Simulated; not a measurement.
## Electronic structure of CH8OSi3 in real space

The calculation's input:

```
crystal:
  periodic: [false, false, false]
  atoms:
    - { symbol: Si, position_ang: [-1.1505, -1.4736, -0.6267] }
    - { symbol: C, position_ang: [-0.2203, -0.7784, 0.7778] }
    - { symbol: Si, position_ang: [1.3979, -0.25, 0.0569] }
    - { symbol: O, position_ang: [1.4816, 1.0316, -0.8536] }
    - { symbol: Si, position_ang: [2.29253, 1.16959, -2.20661] }
    - { symbol: H, position_ang: [-1.4844, -0.3717, -1.6595] }
    - { symbol: H, position_ang: [-0.4741, -2.5658, -1.2856] }
    - { symbol: H, position_ang: [-2.4637, -1.9204, -0.1491] }
    - { symbol: H, position_ang: [-0.0578, -1.5423, 1.5694] }
    - { symbol: H, position_ang: [-0.7195, 0.0571, 1.3028] }
    - { symbol: H, position_ang: [2.3683, -0.0152, 1.2119] }
    - { symbol: H, position_ang: [3.72015, 0.83837, -2.07524] }
    - { symbol: H, position_ang: [1.78594, 0.24659, -3.25161] }
basis:
  gaussian: { orbitals: def2-SVP }
hamiltonian:
  xc: pbe
relax:
  f_tol: 0.015
  max_steps: 40
output:
  orbitals: {}
```

Launched as:

```sh
dft run input.yaml --threads 2 --pin off --max-ram 3072MiB --backend cpu --events-out ev --progress --plain --runs-dir out
```

The fields are those of the relaxed geometry.

Computed with RKS PBE/def2-SVP.

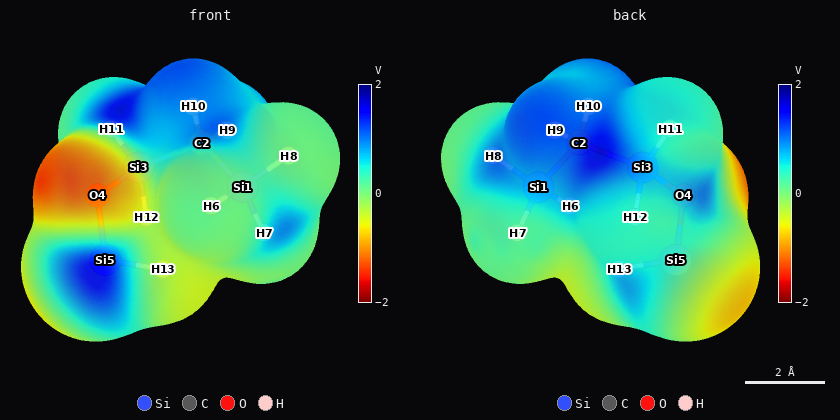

Figure 1. The electrostatic potential painted on the density surface at 0.002 e/bohr³, seen from the front and from behind; red is negative and blue positive.

Question: Where is the surface potential most negative and most positive?

Answer: The most negative region (about −1.4 V) lies over O4, the most positive (about +1.6 V) over Si3 and Si5. O4 is a likely acceptor of a hydrogen bond.

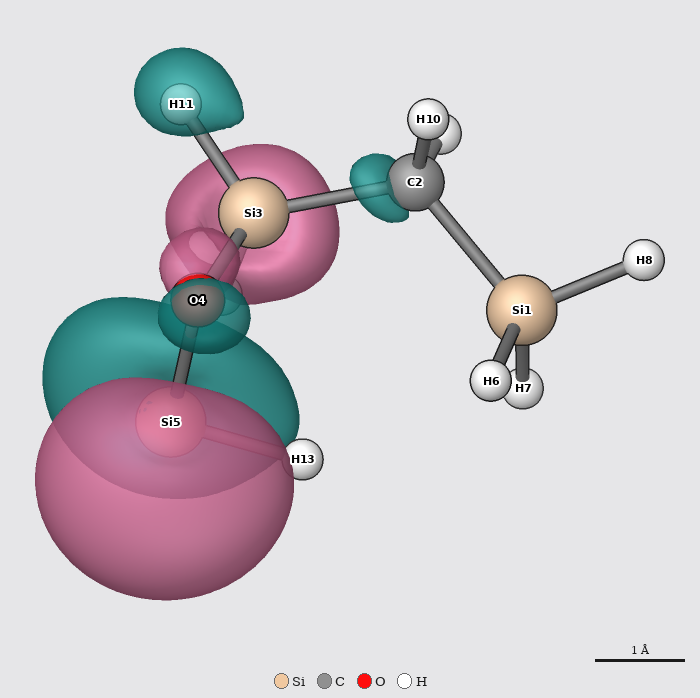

Figure 2. The LUMO at ±0.1 Å⁻³ᐟ² (teal and pink are the two phases), seen across its widest extent.

Question: Describe this orbital and give its energy.

Answer: It lies mainly on Si5 (about 70 %) and Si3 (about 15 %). Its energy is −2.57 eV.

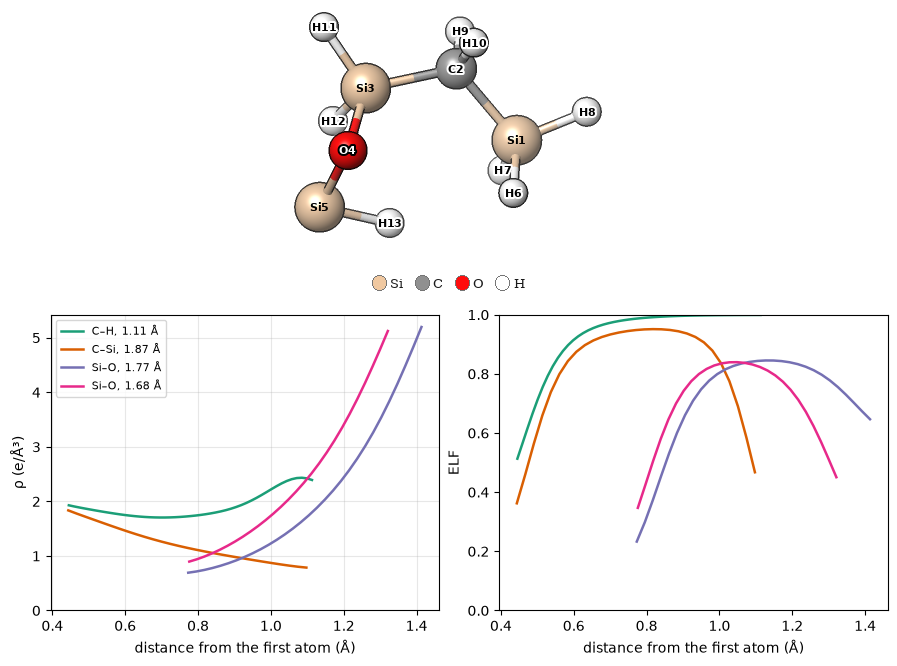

Figure 3. Total electron density and electron localisation function along straight lines between neighbouring atoms. The curves leave out the atomic cores. The structure is drawn too.

Question: What kind of bonding do the profiles show?

Answer: C–H (1.11 Å): ρ at the midpoint is about 1.8 e/Å³; the ELF climbs to about 1 towards the hydrogen, as it does in any bond to H; an ordinary covalent bond to hydrogen.
C–Si (1.87 Å): the density is about 0.94 e/Å³ at the midpoint; the ELF peaks at about 0.95 between the atoms, as expected for a shared electron pair.
Si–O (1.77 Å): the density is about 0.87 e/Å³ at the midpoint; the ELF peaks at about 0.85 between the atoms: a polar covalent bond.
Si–O (1.68 Å): the density is about 1 e/Å³ at the midpoint; the ELF peaks at about 0.85 between the atoms (a polar covalent bond).

Timing: the PBE/def2-SVP relaxation behind this (13 atoms in its input) took 78 s (wall time) on 2 threads of Arm Neoverse V1, with a peak memory of 0.25 GiB. The host was shared, and the program was a development build.
